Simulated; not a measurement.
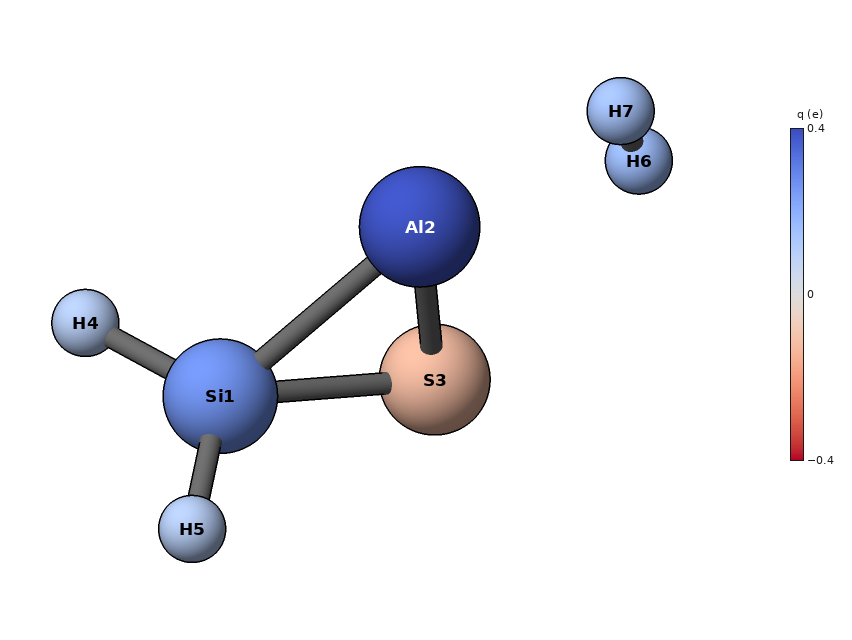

Atoms are coloured by their Mulliken charges. State: charge +1, singlet. Computed geometry: PBE0-D4/def2-TZVP optimisation. No frequency run is at hand to confirm it as a minimum. Level of theory: RKS PBE0-D4/def2-TZVP.

List the Mulliken charges.

| atom | value (e) |
| --- | --- |
| Si1 | 0.25 |
| Al2 | 0.38 |
| S3 | −0.12 |
| H4 | 0.10 |
| H5 | 0.10 |
| H6 | 0.15 |
| H7 | 0.14 |

Mulliken values depend strongly on the basis set and can even reverse the polarity of a bond.

The PBE0-D4/def2-TZVP run behind this (7 atoms in its input) needed 19 s of wall time on 2 threads of Arm Neoverse V2. The host was shared with other jobs. The program was a development build.
